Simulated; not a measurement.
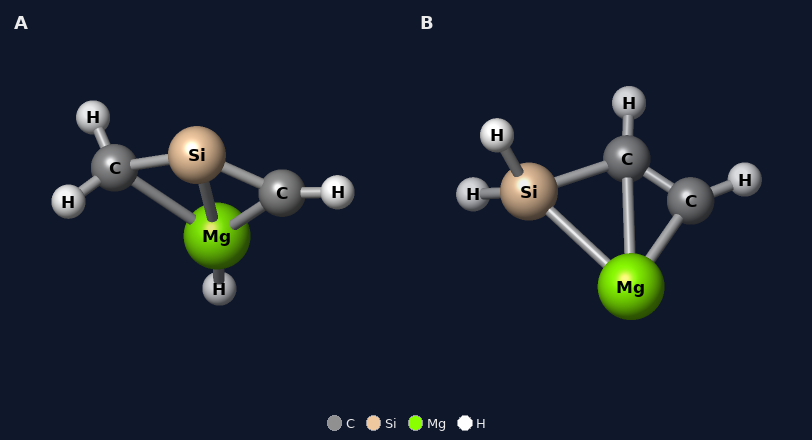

2 stationary structures of one formula. Geometries: PBE0-D4/def2-TZVP. Electronic energies: PBE0-D4/def2-TZVPP, without zero-point energy. No frequency run is at hand to confirm each as a minimum. Each is one conformer, not always the lowest.

Rank them by energy, lowest first.

B is lowest (Cs); A lies 131.5 kJ/mol above it (Cs).

Give E(B) − E(A) in kJ/mol at these levels too: ωB97M-V/def2-TZVPP; PBE-D4/def2-TZVPP; RHF-CCSD(T) (frozen core)/def2-TZVPP; PBE0-D4/def2-TZVP; B3LYP-D4/def2-TZVPP; PBE0-D4/def2-TZVPP; r2SCAN-D4/def2-TZVPP.

```
                               level  E(B) − E(A) (kJ/mol)
                  ωB97M-V/def2-TZVPP                −127.5
                   PBE-D4/def2-TZVPP                −113.5
RHF-CCSD(T) (frozen core)/def2-TZVPP                −112.5
                   PBE0-D4/def2-TZVP                −132.4
                 B3LYP-D4/def2-TZVPP                −122.7
                  PBE0-D4/def2-TZVPP                −131.5
                r2SCAN-D4/def2-TZVPP                −111.1
```

Run times: 14 timed runs behind this (inputs of 8 atoms) took 2.9 to 80 s of wall time each (median 5.2 s), on 2 threads of Intel Xeon Platinum 8175M. The hosts were shared, so the times are rough. The program was a development build.
